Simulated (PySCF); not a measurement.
C₆H₆F₂O

The calculation's input:

```
{"job": {"xc": "mPW1PW91", "basis": "pcSseg-1", "solvent": "acetonitrile", "kind": "nmr", "pop": true}, "charge": 0, "multiplicity": 1}
C     -2.414925    -1.436432    -0.320268
C     -2.175067    -0.185575    -0.705977
C     -0.965640     0.491395    -0.389006
C     -0.144288     1.513537    -0.476293
C      0.318256     0.367775     0.351485
O      1.307492    -0.541766    -0.180191
C      2.546321    -0.066676    -0.241442
F      2.662985     1.028892    -1.043843
F      3.014735     0.355382     0.966078
H     -1.689241    -1.988658     0.253153
H     -3.329663    -1.943114    -0.573963
H     -2.893156     0.375198    -1.290598
H      0.137738     2.457204    -0.871497
H      0.391404     0.422974     1.432883
H      3.228634    -0.842147    -0.622613
```

Launched as:

```sh
OMP_NUM_THREADS=1 python ens_run.py task.json out
```

Geometry: GFN2-xTB.

Theory: PySCF, mPW1PW91/pcSseg-1, SCF density, in a acetonitrile solvent model, non-relativistic.

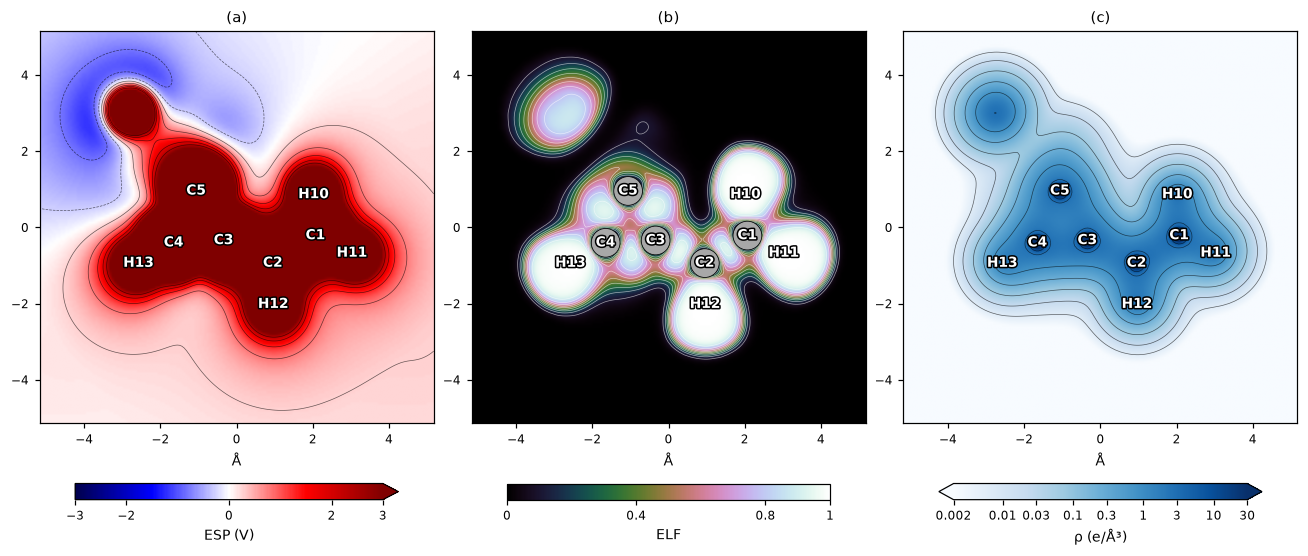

Figure 1. (a) electrostatic potential; (b) ELF; (c) total electron density on the plane of atoms C3, C2 and H12. Grey discs cover the atomic cores in the ELF map.

Read the bonding off the picture.

Atoms in the plane: C and H.
C–C (1.31 Å): ρ at the midpoint is about 2.2 e/Å³; the ELF peaks at about 0.85 between the atoms; a short, multiple covalent bond.
C–H (1.06 Å): ρ at the midpoint is about 2.1 e/Å³; the ELF climbs to about 1 towards the hydrogen, as it does in any bond to H; a covalent bond by its length.
C–C (1.42 Å): the density is about 1.9 e/Å³ at the midpoint; the ELF peaks at about 0.95 between the atoms: localised, covalent bonding.
C–C (1.49 Å): ρ at the midpoint is about 1.6 e/Å³; the ELF peaks at about 0.85 between the atoms (a shared electron pair).
The ELF also peaks beside F9, away from the bonds: lone-pair regions.
Outside the dense part of the molecule the potential is most negative (−1.2 V) near F9, which lies off the plane.

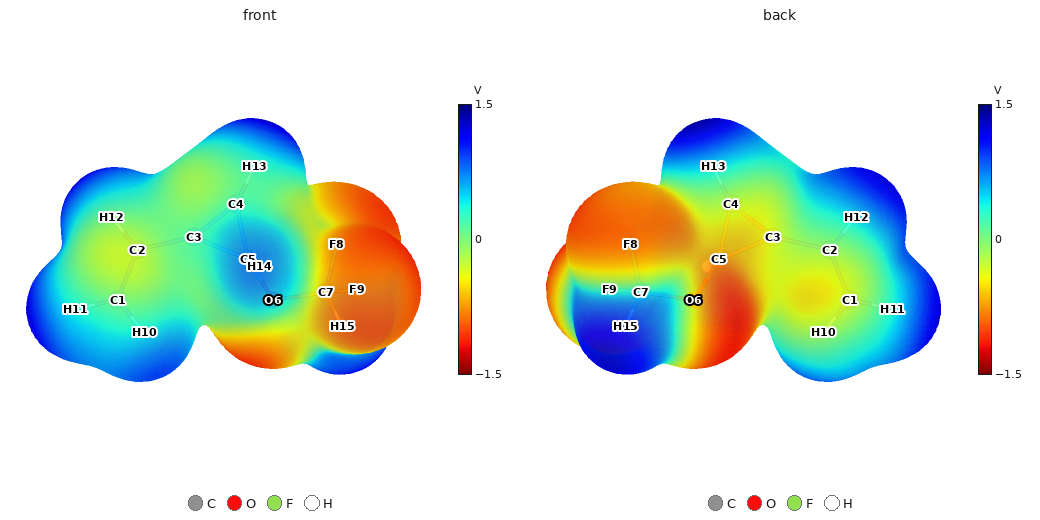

Figure 2. The molecular electrostatic potential painted on the density surface at 0.002 e/bohr³, seen from the front and from behind; the colour scale runs from red (negative) to blue (positive).

Describe the electrostatic potential map.

The most negative region (about −1.2 V, or −28 kcal/mol for a unit charge) lies over O6, the most positive (about +1.3 V, or +30 kcal/mol for a unit charge) over H13 and H15. O6 is the likeliest acceptor of a hydrogen bond.

The mPW1PW91/pcSseg-1 NMR shielding run behind this (15 atoms in its input) took 27 s of wall time on one thread of Arm Neoverse V2, with a peak memory of 0.95 GiB. The host was shared with other jobs.
